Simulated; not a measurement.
## TiO2 (model cell, started as CdI2 type): from the cell to its phonons

Aim: the vibrations of TiO2 (model cell, started as CdI2 type), their spectra, and whether the structure is stable.

Program: an electronic-structure code. Level of theory: DFT r2SCAN, scalar-relativistic, plane waves, PAW. Results are calculated unless marked as measured.

The structure was built from a prototype and need not be the compound's stable phase.

## 1. The starting structure

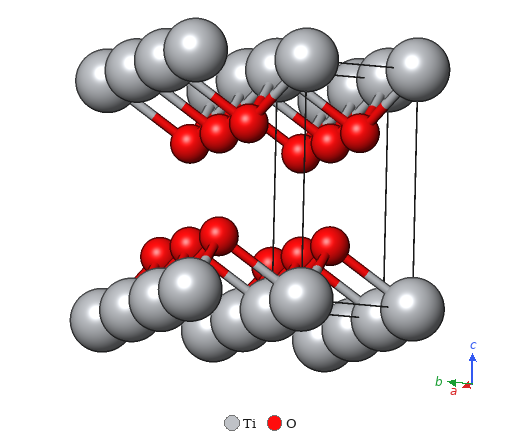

The starting structure, seen from a free direction (titanium light grey, oxygen red). 3×2×1 cells are drawn. Bonds to atoms that aren't drawn are left out. Some periodic images of atoms are drawn too.

## 2. Rough relaxation

The start is far from rest, so a relaxation with loose tolerances brings it close first.

Input file input.yaml:

```yaml
crystal:
  lattice:
    - [2.90725, 0.0, 0.0]
    - [-1.45362, 2.51775, 0.0]
    - [0.0, 0.0, 4.70974]
  atoms:
    - { symbol: Ti, position: [0.0, 0.0, 0.0] }
    - { symbol: O, position: [0.333333, 0.666667, 0.25] }
    - { symbol: O, position: [0.666667, 0.333333, 0.75] }
kpoints:
  mp_grid: { grid: [9, 9, 4] }
hamiltonian:
  xc: r2scan
scf:
  occupations: { method: gaussian, width: 0.1 }
output:
  forces: true
  stress: true
  eigenvalues: true
relax:
  adjacent_minimum: "off"
  f_tol: 0.05
  max_steps: 80
  cell: { stress_tol: 0.5 }
```

Command:

```console
$ dft run input.yaml --threads 4 --pin off --max-ram 7168MiB --backend cpu --events-out ev --progress --plain --runs-dir out
```

Numbers of over 12 decimals in the logs are rounded to 6 here.

The log of the run:

```text
[...]
F+E_penalty+E_count = -3645.81658820 eV   max|allowed force component| = 1.280e-2 eV/Å   (the final SCF, on the basis selected at the relaxed cell)
  cell:  # Å, volume = 35.9014 Å³
    - [2.975342, -2.954364528542648e-6, 0]
    - [-1.487668, 2.576723, 0]
    - [0, 0, 4.682814]
  atoms:
    - { symbol: Ti, position: [0, 0, 2.1485730160330235e-18] }
    - { symbol: O, position: [0.333333, 0.666667, 0.203527] }
    - { symbol: O, position: [0.666667, 0.333333, 0.796473] }
[key lines of the parts left out:]
SCF converged after 5 iterations
Free energy (F): -3645.816588 eV
Fermi energy:    7.537127 eV
P = ⅓ Tr σ = 0.0930 GPa (0.930 kbar)
```

The job ended after 4.6 s (4 threads of Arm Neoverse V2, shared host; peak memory 0.43 GiB).

The steps of the relaxation:

```csv
step,energy less that of the first step (eV),largest force component (eV/Å),pressure (GPa),volume (Å³)
1,0.0000,3.9013,-16.27,34.47
2,-0.8041,0.5562,-8.88,36.55
3,-0.8580,0.2246,1.72,35.71
4,-0.8606,0.0132,0.10,35.90
5*,-0.8614,0.0128,0.09,35.90
```

Relaxation steps marked * repeat the geometry before them on a plane-wave basis chosen anew for their cell, so energy and pressure can jump there.

Forces are held to the 12 operations that the run works with; a distortion that breaks them can't arise in this run.

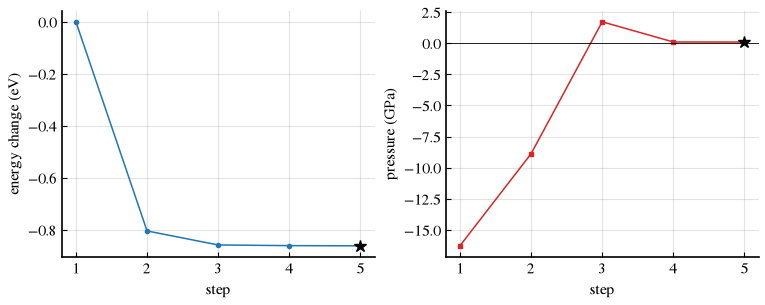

Energy and pressure along the relaxation. Stars mark steps on a basis chosen anew.

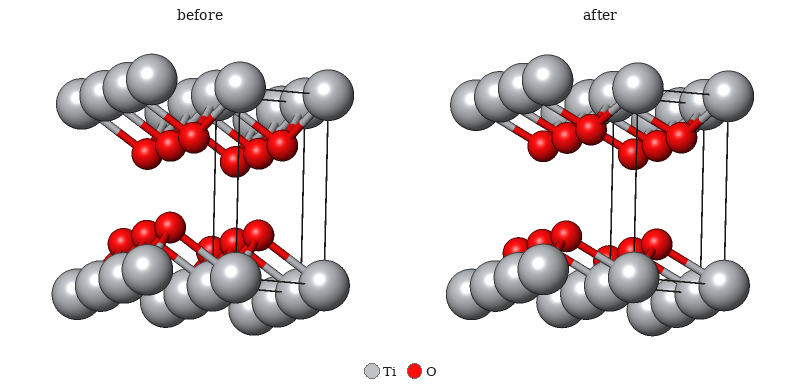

The structure before and after the relaxation, drawn at the same scale. Bonds to atoms that aren't drawn are left out.

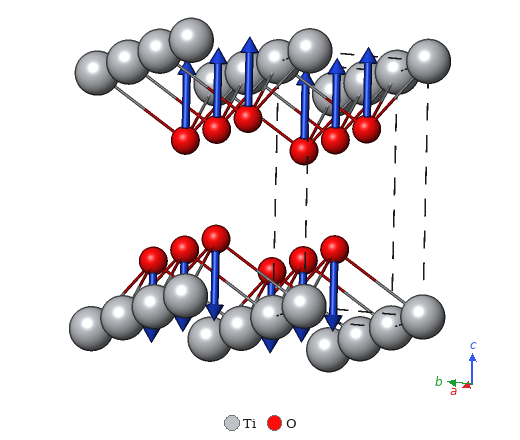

Displacements in the relaxation, exaggerated, measured against the changing cell; the longest in the cell stands for 0.22 Å. Bonds to atoms that aren't drawn are left out. 3×2×1 cells are drawn. Some periodic images of atoms are drawn too.

```csv
"conventional cell, symmetrised",before,after,change
a (Å),2.907,2.975,+2.3 %
b (Å),2.907,2.975,+2.3 %
c (Å),4.710,4.683,-0.6 %
volume (Å³/atom),11.49,11.97,+4.1 %
```

The atoms that moved most (Å, as changes of fractional coordinates times the final cell):

```csv
atom,dx,dy,dz,length
O2,0.000,0.000,-0.218,0.218
O3,0.000,0.000,0.218,0.218
```

Final coordinates:

```
Ti O
1.0
     2.97534    0.00000    0.00000
    -1.48767    2.57672    0.00000
     0.00000    0.00000    4.68281
Ti O
1 2
Direct
  0.00000 0.00000 0.00000
  0.33333 0.66667 0.20353
  0.66667 0.33333 0.79647
```

A gap read on the k-mesh alone can miss the band edges.

Numbers from this step:

* pressure: 0.09296 GPa
* gap on the k-mesh: 2.948 eV
* volume per atom: 11.97 Å³
* direct gap on mesh: 3.188 eV

In this step the volume went from 11.49 to 11.97 Å³/atom.

## 3. Relaxation

Harmonic phonons are second derivatives at a point where the forces vanish, and they are wanted at zero stress, so atoms and cell are relaxed first.

Input file input.yaml:

```yaml
crystal:
  lattice:
    - [2.9753419083, -2.9544e-06, 0.0]
    - [-1.4876683956, 2.5767231547, 0.0]
    - [0.0, 0.0, 4.6828144722]
  atoms:
    - { symbol: Ti, position: [0.0, 0.0, 0.0] }
    - { symbol: O, position: [0.3333333333, 0.6666666667, 0.2035265154] }
    - { symbol: O, position: [0.6666666667, 0.3333333333, 0.7964734846] }
kpoints:
  mp_grid: { grid: [9, 9, 4] }
hamiltonian:
  xc: r2scan
scf:
  occupations: { method: gaussian, width: 0.02 }
output:
  forces: true
  stress: true
  eigenvalues: true
  write_density: true
  write_potential: true
  elf: true
  volumetric_format: npy
relax:
  adjacent_minimum: "off"
  f_tol: 0.005
  max_steps: 80
  cell: { stress_tol: 0.05 }
```

The log of the run:

```text
[...]
Crystal: 3 atoms, lattice volume = 35.901 Å³
Basis set: ecut = 500 eV, 929 PW (Γ), exchange–correlation on 96×96×144 points (64 copies of the dense FFT grid, shifted against one another)
Bands: 16, of which v1, the nominal top of the filled ones, is band 12 counted from 1 (11 counted from 0)
Symmetry: 12 space group operations
[...]
k-points: 43 of 324
[...]
SCF iter   1: F=—  HF=-3645.799750 eV  |F-HF|=—  |Δ(HF+E_count)|=         —  Δρ=2.69e-2  dr2=3.27e-1  dr2_τ=1.98e-1  ethr=1.77e-3  ⟨swp⟩=5.9  Hψ=3577  notcnv=0
[...]
SCF iter   7: F=-3645.816588 eV  HF=-3645.816588 eV  |F-HF|=6.74e-9  |Δ(HF+E_count)|=   1.82e-7  Δρ=1.89e-5  dr2=7.50e-8  dr2_τ=1.70e-8  ethr=4.17e-10  ⟨swp⟩=7.7  Hψ=4931  notcnv=0
SCF 1 converged in 7 iterations: F = -3645.816588 eV  dr2 = 7.50e-8
[...]
relax step   1: F+E_penalty+E_count = -3645.81658817 eV  Δ(F+E_penalty+E_count) = +0.000e0 eV  max|allowed force component| = 1.279e-2 eV/Å  Δτ_max = 0.0000 Å  P = +0.093 GPa  Ω = 35.901 Å³  (7 SCF iters, dr2 threshold 1.00e-7 eV, accepted)
Crystal: 3 atoms, lattice volume = 36.121 Å³
[...]
SCF iter   5: F=-3645.816909 eV  HF=-3645.816910 eV  |F-HF|=1.09e-7  |Δ(HF+E_count)|=   2.29e-7  Δρ=3.14e-5  dr2=2.44e-7  dr2_τ=1.80e-8  ethr=1.25e-9  ⟨swp⟩=8.2  Hψ=4553  notcnv=0
SCF 2 converged in 5 iterations: F = -3645.816909 eV  dr2 = 2.44e-7
relax step   2: F+E_penalty+E_count = -3645.81690944 eV  Δ(F+E_penalty+E_count) = -3.213e-4 eV  max|allowed force component| = 4.781e-4 eV/Å  Δτ_max = 0.0053 Å  P = +0.083 GPa  Ω = 36.121 Å³  energy of the carried Pulay correction = -1.283e-4 eV  (5 SCF iters, dr2 threshold 3.00e-7 eV, accepted)
Crystal: 3 atoms, lattice volume = 36.415 Å³
Basis set: ecut = 500 eV, 941 PW (Γ), exchange–correlation on 96×96×144 points (64 copies of the dense FFT grid, shifted against one another)
[...]
SCF iter   6: F=-3645.816932 eV  HF=-3645.816932 eV  |F-HF|=1.10e-9  |Δ(HF+E_count)|=   4.59e-8  Δρ=2.93e-6  dr2=1.00e-9  dr2_τ=2.62e-10  ethr=3.88e-10  ⟨swp⟩=6.4  Hψ=4170  notcnv=0
SCF 3 converged in 6 iterations: F = -3645.816932 eV  dr2 = 1.00e-9
relax step   3: F+E_penalty+E_count = -3645.81693234 eV  Δ(F+E_penalty+E_count) = -2.290e-5 eV  max|allowed force component| = 6.021e-3 eV/Å  Δτ_max = 0.0077 Å  P = +0.029 GPa  Ω = 36.415 Å³  energy of the carried Pulay correction = -2.990e-4 eV  (6 SCF iters, dr2 threshold 9.31e-8 eV, accepted)
[...]
relax step   4: F+E_penalty+E_count = -3645.81691434 eV  Δ(F+E_penalty+E_count) = +1.800e-5 eV  max|allowed force component| = 2.121e-4 eV/Å  Δτ_max = 0.0009 Å  P = +0.012 GPa  Ω = 36.457 Å³  energy of the carried Pulay correction = -3.234e-4 eV  (5 SCF iters, dr2 threshold 1.44e-8 eV, accepted)
[...]
SCF iter   6: F=-3645.817240 eV  HF=-3645.817240 eV  |F-HF|=2.77e-11  |Δ(HF+E_count)|=   1.27e-9  Δρ=2.50e-7  dr2=1.93e-11  dr2_τ=4.05e-12  ethr=1.00e-12  ⟨swp⟩=5.0  Hψ=3571  notcnv=0
SCF 5 converged in 6 iterations: F = -3645.817240 eV  dr2 = 1.93e-11
relax step   5: F+E_penalty+E_count = -3645.81724022 eV  Δ(F+E_penalty+E_count) = -3.259e-4 eV  max|allowed force component| = 6.314e-5 eV/Å  Δτ_max = 0.0000 Å  P = +0.007 GPa  Ω = 36.457 Å³  stress off target by 1.07e-2 GPa  SCF on the basis re-selected at this cell (its energy is not comparable with the rows above)  (6 SCF iters)
[...]
SCF converged after 6 iterations
Free energy (F): -3645.817240 eV
[...]
Internal energy: -3645.817240 eV  (E = F + TS)
E sigma→0 (E₀):  -3645.817240 eV
Fermi energy:    7.298732 eV
[...]
--- Forces (eV/Å), atoms counted from 1 ---
  atom   1  Ti     0.00000000    -0.00000000     0.00000000
  atom   2  O      0.00000000     0.00000000     0.00006314
  atom   3  O     -0.00000000    -0.00000000    -0.00006314
  max |Σ_I F_I| component: 9.25e-18 eV/Å
--- Stress (GPa, compression-positive) ---
        0.010676       0.000000      -0.000000
        0.000000       0.010676      -0.000000
       -0.000000      -0.000000      -0.000868
  P = ⅓ Tr σ = 0.0068 GPa (0.068 kbar)
--- Band table (eV; the first three rows and the last of 43) ---
  k-point 0: bands = [... 8 lower, 1.8246, 5.4630, 5.4630, 5.5516, 8.7967, 8.7967, 10.5575, 13.1006]
  k-point 1: bands = [... 8 lower, 1.8336, 5.0372, 5.4439, 5.4439, 8.7908, 8.7908, 10.5919, 13.1265]
  k-point 2: bands = [... 8 lower, 2.2532, 4.4354, 5.4249, 5.4249, 8.7847, 8.7847, 10.6168, 13.1524]
  k-point 42: bands = [... 8 lower, 2.8626, 4.2431, 4.2431, 4.4118, 9.0559, 10.1034, 10.1034, 12.5446]
--- Relaxed structure (4 steps of the walk, 4 accepted, 1 SCFs on fresh bases) ---
[...]
cell:  # Å, volume = 36.4573 Å³
    - [2.973748, -2.9527963648210378e-6, 1.5293309287838665e-18]
    - [-1.486871, 2.575342, -3.058661857567763e-18]
    - [2.4069706642238323e-18, -4.169005042830651e-18, 4.760426]
  atoms:
    - { symbol: Ti, position: [0, 0, 0] }
    - { symbol: O, position: [0.333333, 0.666667, 0.200576] }
    - { symbol: O, position: [0.666667, 0.333333, 0.799424] }
```

Wall time 4.8 s (4 threads); peak memory 0.44 GiB.

Relaxation path:

```csv
step,energy less that of the first step (eV),largest force component (eV/Å),pressure (GPa),volume (Å³)
1,0.0000,0.0128,0.09,35.90
2,-0.0003,0.0005,0.08,36.12
3,-0.0003,0.0060,0.03,36.42
4,-0.0003,0.0002,0.01,36.46
5*,-0.0007,0.0001,0.01,36.46
```

Relaxation steps marked * repeat the geometry before them on a plane-wave basis chosen anew for their cell, so energy and pressure can jump there.

The run keeps the 12 symmetry operations that it works with, so distortions that break them were not tested.

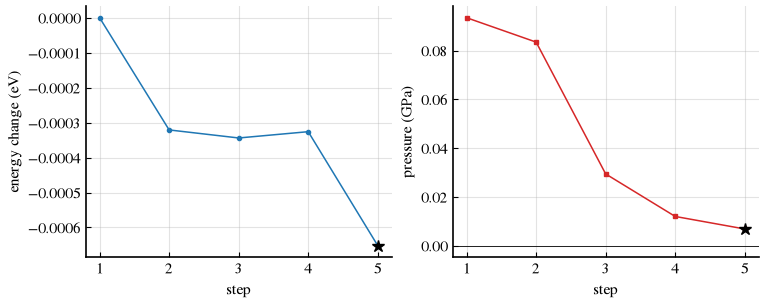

Energy and pressure along the relaxation. Stars mark steps on a basis chosen anew.

```csv
"conventional cell, symmetrised",before,after,change
a (Å),2.975,2.974,-0.1 %
b (Å),2.975,2.974,-0.1 %
c (Å),4.683,4.760,+1.7 %
volume (Å³/atom),11.97,12.15,+1.5 %
```

The atoms that moved most (Å, as changes of fractional coordinates times the final cell):

```csv
atom,dx,dy,dz,length
O3,0.000,0.000,0.014,0.014
O2,0.000,0.000,-0.014,0.014
```

The relaxed structure:

```xyz
3
Lattice="2.9737 0.0000 0.0000 -1.4869 2.5753 0.0000 0.0000 0.0000 4.7604" Properties=species:S:1:pos:R:3 pbc="T T T"
Ti    0.0000    0.0000    0.0000
O     0.0000    1.7169    0.9548
O     1.4869    0.8584    3.8056
```

Numbers from this step:

| Item | Value |
| --- | --- |
| pressure | 0.006828 GPa |
| gap on the k-mesh | 2.972 eV |
| volume per atom | 12.15 Å³ |
| direct gap on mesh | 3.245 eV |

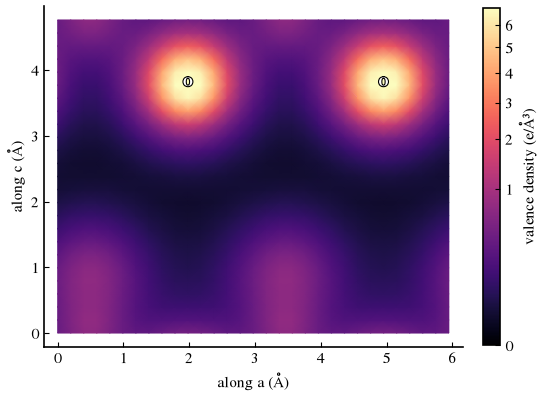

Valence density in the ac plane at fractional y = 0.333, with atoms of O within 0.2 Å of it. It is the smooth field of the valence electrons, not physical close to the nuclei. The colour scale is stretched toward low values.

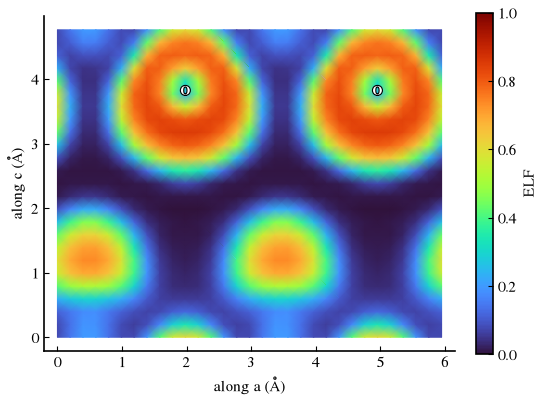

ELF in the ac plane at fractional y = 0.333, with atoms of O within 0.2 Å of it. It is the smooth field of the valence electrons, not physical close to the nuclei.

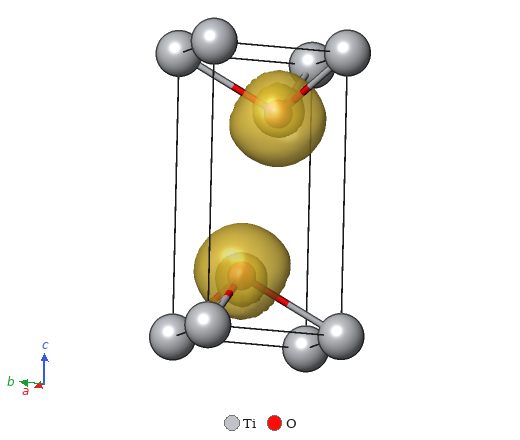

Surface of ELF = 0.77. Bonds to atoms that aren't drawn are left out.

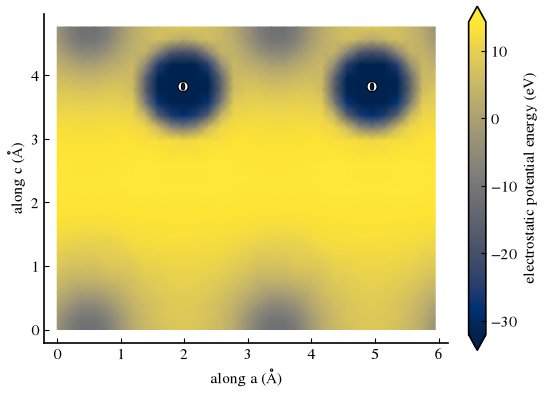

Electrostatic potential energy in the ac plane at fractional y = 0.333, with atoms of O within 0.2 Å of it. With pseudopotentials it is smooth inside the atoms' cores, unlike the true potential.

In this step the volume went from 11.97 to 12.15 Å³/atom.

## 4. Tight relaxation

Phonons need a cell at rest on their own settings, so the relaxation is repeated with tight tolerances on forces and stress on the k mesh and occupations of the first response run.

input.yaml, the sections that differ from step 3:

```yaml
crystal:
  lattice:
    - [2.9737475087, -2.9528e-06, 0.0]
    - [-1.4868711972, 2.5753423634, 0.0]
    - [0.0, 0.0, 4.7604259751]
  atoms:
    - { symbol: Ti, position: [0.0, 0.0, 0.0] }
    - { symbol: O, position: [0.3333333333, 0.6666666667, 0.2005761303] }
    - { symbol: O, position: [0.6666666667, 0.3333333333, 0.7994238697] }
scf:
  occupations: { method: fixed }
relax:
  adjacent_minimum: "off"
  f_tol: 0.001
  max_steps: 60
  cell: { stress_tol: 0.01 }
# kpoints, hamiltonian, output: as in step 3
```

The log of the run:

```text
[...]
Crystal: 3 atoms, lattice volume = 36.457 Å³
Basis set: ecut = 500 eV, 941 PW (Γ), exchange–correlation on 96×96×144 points (64 copies of the dense FFT grid, shifted against one another)
Bands: 16, of which v1, the nominal top of the filled ones, is band 12 counted from 1 (11 counted from 0)
Symmetry: 12 space group operations
[...]
k-points: 43 of 324
[...]
--- Relaxed structure (2 steps of the walk, 2 accepted, 1 SCFs on fresh bases) ---
[...]
cell:  # Å, volume = 36.4586 Å³
    - [2.973820, -2.9528434302914345e-6, 0]
    - [-1.486908, 2.575405, 0]
    - [0, 0, 4.760366]
  atoms:
    - { symbol: Ti, position: [0, 0, 0] }
    - { symbol: O, position: [0.333333, 0.666667, 0.200570] }
    - { symbol: O, position: [0.666667, 0.333333, 0.799430] }
[key lines of the parts left out:]
SCF converged after 3 iterations
Free energy (F): -3645.817241 eV
Fermi energy:    5.812278 eV
P = ⅓ Tr σ = 0.0010 GPa (0.010 kbar)
```

The job ended after 2.7 s (4 threads; peak memory 0.43 GiB).

Little changed from the start: no atom moved by 0.005 Å and no cell edge by 0.1 %.

Numbers from this step:

| Item | Value |
| --- | --- |
| pressure | 0.001046 GPa |

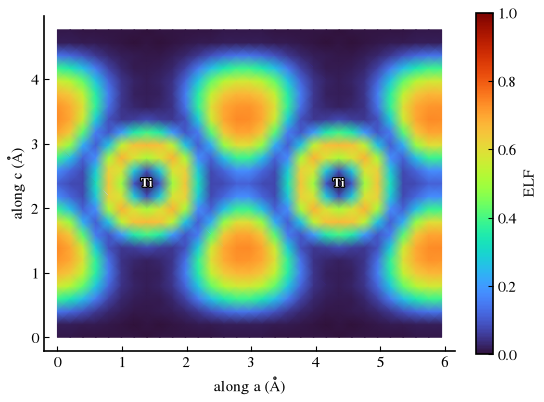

ELF in the ac plane at fractional y = 0.000, with atoms of Ti within 0.2 Å of it. It is the smooth field of the valence electrons, not physical close to the nuclei. The map starts off the cell's origin, so that atoms lie inside it.

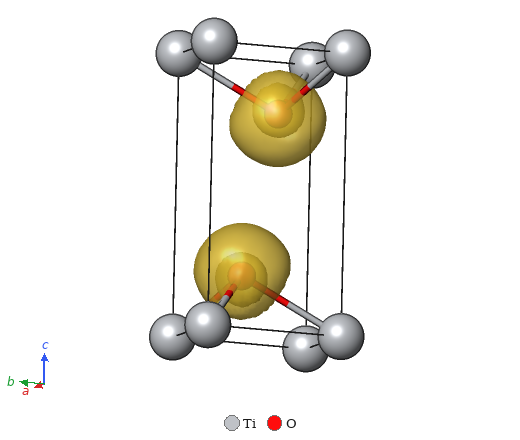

Surface of ELF = 0.77. Bonds to atoms that aren't drawn are left out.

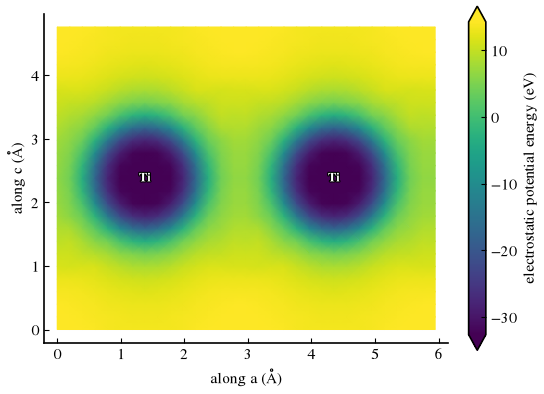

Electrostatic potential energy in the ac plane at fractional y = 0.000, with atoms of Ti within 0.2 Å of it. With pseudopotentials it is smooth inside the atoms' cores, unlike the true potential. The map starts off the cell's origin, so that atoms lie inside it.

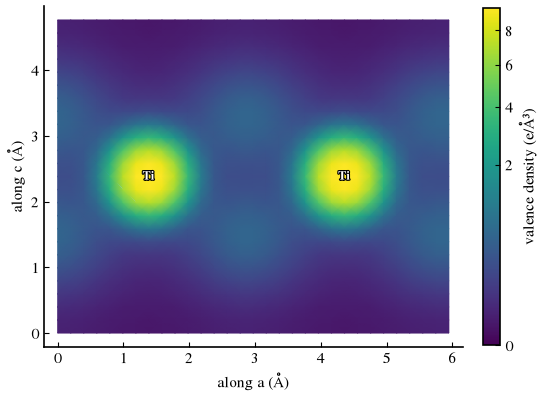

Valence density in the ac plane at fractional y = 0.000, with atoms of Ti within 0.2 Å of it. It is the smooth field of the valence electrons, not physical close to the nuclei. The map starts off the cell's origin, so that atoms lie inside it. The colour scale is stretched toward low values.

The largest force component left is 0.35 meV/Å and the pressure is 0.001 GPa, within the tolerances set. The cell now holds 12.15 Å³/atom.

[end of part 1 of 3]

[Logs are printed without paths, hosts, clocks, repeated set-up lines and the standing remarks that a program may print on its own settings, such as how far it seeks lower states.]

[Hosts, paths, dates, database ids (printed as entryN), source tags and the programs' standing remarks are cut or masked in the printed files.]
